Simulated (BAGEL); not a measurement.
# C5H10 (trans-2-pentene) at B3LYP/6-31G(d) (density fitting with cc-pvqz-jkfit, spherical functions)

What is the energy change on altering one bond length of C5H10 (trans-2-pentene) at B3LYP/6-31G* (density fitting with cc-pvqz-jkfit, spherical functions)? 

Program for the calculation: BAGEL 1.2.2.

## Step 1: The system as given

The species is C5H10 (15 atoms), meant as a singlet with charge 0. As SMILES, `C/C=C/CC`. The shape is that of a PBE0-D4/def2-TZVP optimisation. This is one conformer, not always the lowest.

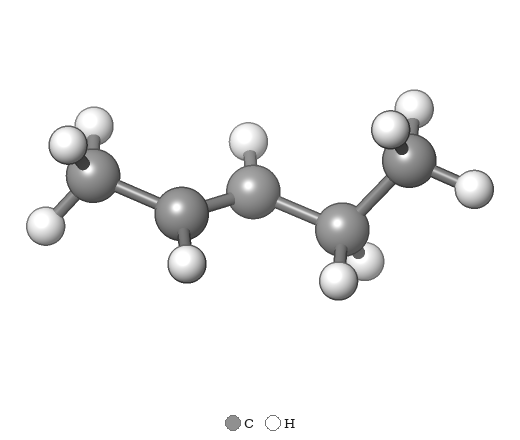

Viewed from a chosen angle; carbon grey, hydrogen white.

## Step 2: A single-point energy at B3LYP/6-31G(d) (density fitting with cc-pvqz-jkfit, spherical functions)

Contents of input.json:

```json
{ "bagel" : [

{
  "title" : "molecule",
  "basis" : "6-31gs.json",
  "df_basis" : "cc-pvqz-jkfit",
  "angstrom" : "true",
  "geometry" : [
    { "atom" : "C", "xyz" : [      -0.861870,      -2.126480,       1.144670 ] },
    { "atom" : "C", "xyz" : [       0.071020,      -1.200020,       0.443520 ] },
    { "atom" : "C", "xyz" : [      -0.294820,      -0.153720,      -0.286570 ] },
    { "atom" : "C", "xyz" : [       0.637840,       0.782260,      -0.980280 ] },
    { "atom" : "C", "xyz" : [       0.497660,       2.219230,      -0.490320 ] },
    { "atom" : "H", "xyz" : [      -1.902810,      -1.834710,       0.991090 ] },
    { "atom" : "H", "xyz" : [      -0.668200,      -2.143800,       2.222070 ] },
    { "atom" : "H", "xyz" : [      -0.740680,      -3.154920,       0.789070 ] },
    { "atom" : "H", "xyz" : [       1.134860,      -1.413500,       0.545900 ] },
    { "atom" : "H", "xyz" : [      -1.358520,       0.066050,      -0.387940 ] },
    { "atom" : "H", "xyz" : [       0.441910,       0.755740,      -2.059490 ] },
    { "atom" : "H", "xyz" : [       1.667710,       0.438250,      -0.843060 ] },
    { "atom" : "H", "xyz" : [      -0.524720,       2.582410,      -0.625790 ] },
    { "atom" : "H", "xyz" : [       1.164620,       2.890670,      -1.036210 ] },
    { "atom" : "H", "xyz" : [       0.736010,       2.292550,       0.573320 ] }
  ]
},

{
  "title" : "ks",
  "xc_func" : "b3lyp"
},

{
  "title" : "print",
  "file" : "orbitals.molden",
  "orbitals" : "true"
}

]}
```

The basis set 6-31G* is read from a file made from the Basis Set Exchange's data (not shown).

Run with:

```sh
BAGEL_NUM_THREADS=1 BAGEL input.json > input.out
```

The program printed:

```text
* using 1 threads per process

  ===============================================================
  ===============================================================

  *** Geometry ***

  { "atom" : "C", "xyz" : [     -1.628698,     -4.018465,      2.163113 ] },
  { "atom" : "C", "xyz" : [      0.134208,     -2.267709,      0.838131 ] },
  { "atom" : "C", "xyz" : [     -0.557129,     -0.290489,     -0.541539 ] },
  { "atom" : "C", "xyz" : [      1.205343,      1.478257,     -1.852461 ] },
  { "atom" : "C", "xyz" : [      0.940441,      4.193737,     -0.926571 ] },
  { "atom" : "H", "xyz" : [     -3.595790,     -3.467099,      1.872889 ] },
  { "atom" : "H", "xyz" : [     -1.262715,     -4.051195,      4.199104 ] },
  { "atom" : "H", "xyz" : [     -1.399682,     -5.961935,      1.491126 ] },
  { "atom" : "H", "xyz" : [      2.144575,     -2.671128,      1.031601 ] },
  { "atom" : "H", "xyz" : [     -2.567231,      0.124816,     -0.733100 ] },
  { "atom" : "H", "xyz" : [      0.835089,      1.428142,     -3.891872 ] },
  { "atom" : "H", "xyz" : [      3.151515,      0.828172,     -1.593153 ] },
  { "atom" : "H", "xyz" : [     -0.991577,      4.880048,     -1.182572 ] },
  { "atom" : "H", "xyz" : [      2.200813,      5.462575,     -1.958153 ] },
  { "atom" : "H", "xyz" : [      1.390857,      4.332292,      1.083418 ] },

  Number of auxiliary basis functions:     1040

  Since a DF basis is specified, we compute 2- and 3-index integrals:
    o Being stored without compression. Storage requirement is 0.067 GB

  Number of basis functions:       90
  Number of electrons      :       40

    * METHOD: MOLECULE                             1.08

  *** Kohn-Sham DFT ***

    * Removing 30347 points whose weight is below 1.00e-10
    * Grid points: 193243

  === Nuclear Repulsion ===
   169.3700363348

       - DIIS with orbital gradients will be used.

  === KS iteration (b3lyp / 6-31gs.json) ===
      0       -151.03323710          0.14509943           0.67
      1       -138.49179920          0.13812307           0.65
      2       -134.16729189          0.22137150           0.63
      3       -173.39745122          0.13574717           0.63
      4       -184.10488360          0.09965936           0.63
      5       -195.00147407          0.05134637           0.63
      6       -193.63795870          0.06831819           0.65
      7       -189.54706328          0.08790978           0.69
      8       -196.48825640          0.00965163           0.67
      9       -196.47638017          0.01068165           0.63
     10       -196.53393674          0.00199124           0.64
     11       -196.53582916          0.00085818           0.63
     12       -196.53624190          0.00011230           0.64
     13       -196.53624908          0.00002662           0.65
     14       -196.53624946          0.00000992           0.63
     15       -196.53624951          0.00000278           0.63
     16       -196.53624952          0.00000069           0.61
     17       -196.53624952          0.00000047           0.62
     18       -196.53624952          0.00000017           0.63
     19       -196.53624952          0.00000004           0.61
     20       -196.53624952          0.00000001           0.62
    * SCF iteration converged.

    * Permanent dipole moment:
           (   -0.004454,     0.015279,    -0.007287) a.u.

    * METHOD: KS                                  14.54

    * METHOD: PRINT                                0.01

  ===============================================================
```

It took 16 s on 1 thread of Intel Xeon 6975P-C (Granite Rapids), shared host; peak memory 0.79 GiB.

## Step 3: The distorted shape, same level

Contents of input.json:

```json
{ "bagel": [

{
  "title": "molecule",
  "basis": "6-31gs.json",
  "df_basis": "cc-pvqz-jkfit",
  "angstrom": true,
  "geometry": [
    { "atom": "C", "xyz": [      -1.001774,      -2.265419,       1.249820 ] },
    { "atom": "C", "xyz": [       0.071020,      -1.200020,       0.443520 ] },
    { "atom": "C", "xyz": [      -0.294820,      -0.153720,      -0.286570 ] },
    { "atom": "C", "xyz": [       0.637840,       0.782260,      -0.980280 ] },
    { "atom": "C", "xyz": [       0.497660,       2.219230,      -0.490320 ] },
    { "atom": "H", "xyz": [      -2.042714,      -1.973649,       1.096240 ] },
    { "atom": "H", "xyz": [      -0.808104,      -2.282739,       2.327220 ] },
    { "atom": "H", "xyz": [      -0.880584,      -3.293859,       0.894220 ] },
    { "atom": "H", "xyz": [       1.134860,      -1.413500,       0.545900 ] },
    { "atom": "H", "xyz": [      -1.358520,       0.066050,      -0.387940 ] },
    { "atom": "H", "xyz": [       0.441910,       0.755740,      -2.059490 ] },
    { "atom": "H", "xyz": [       1.667710,       0.438250,      -0.843060 ] },
    { "atom": "H", "xyz": [      -0.524720,       2.582410,      -0.625790 ] },
    { "atom": "H", "xyz": [       1.164620,       2.890670,      -1.036210 ] },
    { "atom": "H", "xyz": [       0.736010,       2.292550,       0.573320 ] }
  ]
},

{ "title": "ks", "xc_func": "b3lyp" },

{ "title": "print", "file": "orbitals.molden", "orbitals": true }

]}
```

The basis set 6-31G* is read from a file made from the Basis Set Exchange's data (not shown).

Run with:

```sh
BAGEL_NUM_THREADS=1 BAGEL input.json > input.out
```

The program printed:

```text
* using 1 threads per process

  ===============================================================
  ===============================================================

  *** Geometry ***

  { "atom" : "C", "xyz" : [     -1.893078,     -4.281021,      2.361818 ] },
  { "atom" : "C", "xyz" : [      0.134208,     -2.267709,      0.838131 ] },
  { "atom" : "C", "xyz" : [     -0.557129,     -0.290489,     -0.541539 ] },
  { "atom" : "C", "xyz" : [      1.205343,      1.478257,     -1.852461 ] },
  { "atom" : "C", "xyz" : [      0.940441,      4.193737,     -0.926571 ] },
  { "atom" : "H", "xyz" : [     -3.860170,     -3.729656,      2.071593 ] },
  { "atom" : "H", "xyz" : [     -1.527095,     -4.313752,      4.397808 ] },
  { "atom" : "H", "xyz" : [     -1.664063,     -6.224491,      1.689831 ] },
  { "atom" : "H", "xyz" : [      2.144575,     -2.671128,      1.031601 ] },
  { "atom" : "H", "xyz" : [     -2.567231,      0.124816,     -0.733100 ] },
  { "atom" : "H", "xyz" : [      0.835089,      1.428142,     -3.891872 ] },
  { "atom" : "H", "xyz" : [      3.151515,      0.828172,     -1.593153 ] },
  { "atom" : "H", "xyz" : [     -0.991577,      4.880048,     -1.182572 ] },
  { "atom" : "H", "xyz" : [      2.200813,      5.462575,     -1.958153 ] },
  { "atom" : "H", "xyz" : [      1.390857,      4.332292,      1.083418 ] },

  Number of auxiliary basis functions:     1040

  Since a DF basis is specified, we compute 2- and 3-index integrals:
    o Being stored without compression. Storage requirement is 0.067 GB

  Number of basis functions:       90
  Number of electrons      :       40

    * METHOD: MOLECULE                             1.07

  *** Kohn-Sham DFT ***

    * Removing 29832 points whose weight is below 1.00e-10
    * Grid points: 193758

  === Nuclear Repulsion ===
   165.5293903107

       - DIIS with orbital gradients will be used.

  === KS iteration (b3lyp / 6-31gs.json) ===
      0       -150.86682549          0.14302702           0.68
      1       -127.99749376          0.12955992           0.61
      2       -132.96650826          0.24140799           0.61
      3       -167.77708759          0.14933982           0.63
      4       -178.25643234          0.10628860           0.62
      5       -186.91917590          0.08928172           0.63
      6       -195.64897137          0.03768476           0.63
      7       -196.10929742          0.02570689           0.64
      8       -196.47061658          0.00935634           0.62
      9       -196.51084985          0.00386552           0.62
     10       -196.51867876          0.00091365           0.62
     11       -196.51911049          0.00023862           0.63
     12       -196.51914438          0.00008333           0.63
     13       -196.51914854          0.00001500           0.63
     14       -196.51914868          0.00000205           0.64
     15       -196.51914868          0.00000131           0.64
     16       -196.51914868          0.00000040           0.64
     17       -196.51914868          0.00000019           0.62
     18       -196.51914868          0.00000005           0.69
     19       -196.51914868          0.00000001           0.64
     20       -196.51914868          0.00000001           0.64
    * SCF iteration converged.

    * Permanent dipole moment:
           (    0.002042,    -0.028953,     0.018081) a.u.

    * METHOD: KS                                  14.47

    * METHOD: PRINT                                0.01

  ===============================================================
```

It took 16 s on 1 thread of Intel Xeon 6975P-C (Granite Rapids), shared host; peak memory 0.8 GiB.

## Step 4: Summary of results

At B3LYP/6-31G* (density fitting with cc-pvqz-jkfit, spherical functions):

```
                                                         quantity          value
                                        first shape: total energy  -196.53625 Eh
                                       first shape: dipole moment         0.04 D
                                         first shape: HOMO energy       -6.41 eV
                                         first shape: LUMO energy        0.98 eV
                                       first shape: HOMO–LUMO gap        7.39 eV
                                    distorted shape: total energy  -196.51915 Eh
                                   distorted shape: dipole moment         0.09 D
                                     distorted shape: HOMO energy       -6.58 eV
                                     distorted shape: LUMO energy        0.95 eV
                                   distorted shape: HOMO–LUMO gap        7.54 eV
energy change with the C1–C2 bond stretched from 1.490 to 1.713 Å       0.465 eV
```

With the C1–C2 bond stretched from 1.490 to 1.713 Å the energy rises by 0.47 eV (10.7 kcal/mol). The first shape isn't relaxed at this level, so the change isn't measured from a minimum.
